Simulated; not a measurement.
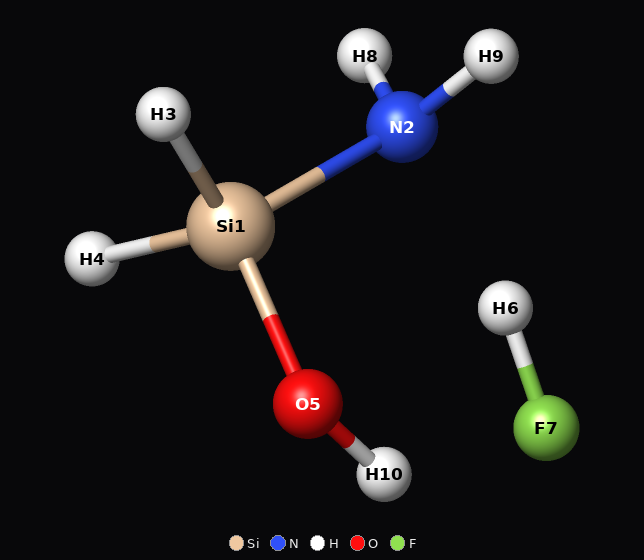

Harmonic vibrations computed with RKS PBE0-D4/def2-TZVP at a stationary point of the same level.

Question: How many imaginary frequencies does it have?

Answer: A minimum: no imaginary frequency, and the lowest mode lies at 87 cm⁻¹.

Question: List the wavenumbers.

Answer: 24 modes: 87, 137, 249, 298, 384, 504, 584, 678, 744, 763, 873, 903, 953, 972, 985, 1034, 1093, 1583, 2229, 2250, 3138, 3552, 3639, 3798 cm⁻¹.

The PBE0-D4/def2-TZVP vibrational analysis behind this (10 atoms in its input) took 3 min of wall time on 4 threads of Intel Xeon at 2.5 GHz. The host was shared with other jobs. The program was a development build.
